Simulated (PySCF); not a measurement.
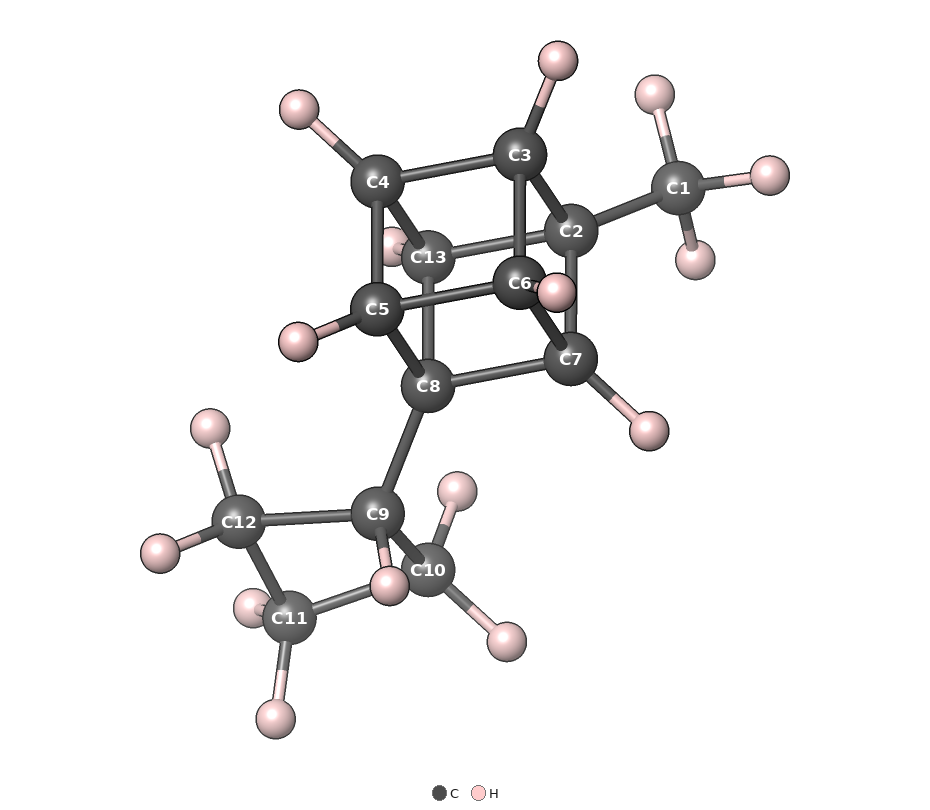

Depth is shown by fading: the farther an atom, the more it takes the colour of the background. The computed structure is the end point of a PBE0-D3(BJ)/def2-SVP optimisation. No frequency run is at hand to confirm it as a minimum.

What is the conformation of the ring C9–C10–C11–C12?

Answer. It is puckered (butterfly). The Cremer–Pople amplitude Q is 0.25 Å.

Give the torsion angles round the ring, beginning with the bond from its second to its third atom.

Answer. 18°, −18°, 18°, −18°.

The PBE0-D3(BJ)/def2-SVP geometry optimisation behind this (29 atoms in its input) took 4.6 min of wall time on 2 threads of Intel Xeon 6975P-C, with a peak memory of 2 GiB. The host was shared with other jobs, which can slow a run.
